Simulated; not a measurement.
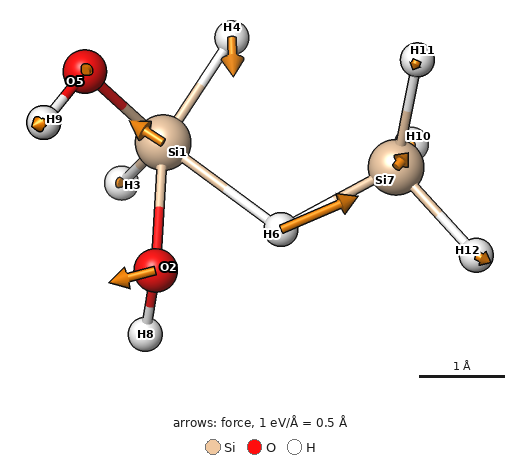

Starting geometry of Si$_{2}$H$_{8}$O$_{2}$ (started from a transition state, displaced along its imaginary mode) with the computed forces as orange arrows. A ball-and-stick model, seen face on.

The calculation used an electronic-structure code, RKS PBE0-D4/def2-TZVP. (force threshold 0.005 eV/Å; at most 200 steps)

What follows when this structure is relaxed?

It isn't relaxed: the largest force vector, on H6, is 2.04 eV/Å. The final displacements have little in common with the starting forces (cosine between the two patterns 0.27). The energy falls by 1.926 eV in 75 accepted moves (88 points after the start). The largest force component goes from 1.8 to 0.0015 eV/Å. The line search rejected the trial steps at points 8, 10, 20, 26, 44, 46, 48, 60 and more of the run, counted from 0. The forces were under the threshold at step 47 (counted from 0), but the run went on from there. H6 moves most after the best rigid fit: 1.88 Å. By element the largest moves are H 1.88 Å, O 0.85 Å, Si 0.74 Å. Some distances before and after: Si1–H6 1.829 → 4.427 Å, Si1–Si7 2.783 → 4.078 Å, H6–Si7 1.589 → 1.483 Å, Si1–O2 1.727 → 1.647 Å. Among the angles between lasting bonds that change: O2–Si1–H4 150.4° → 111.4°, O2–Si1–O5 96.2° → 109.7°, H3–Si1–H4 99.3° → 111.2°. Cost: 3.3 min on 4 threads of Arm Neoverse V2, with other jobs on the host.
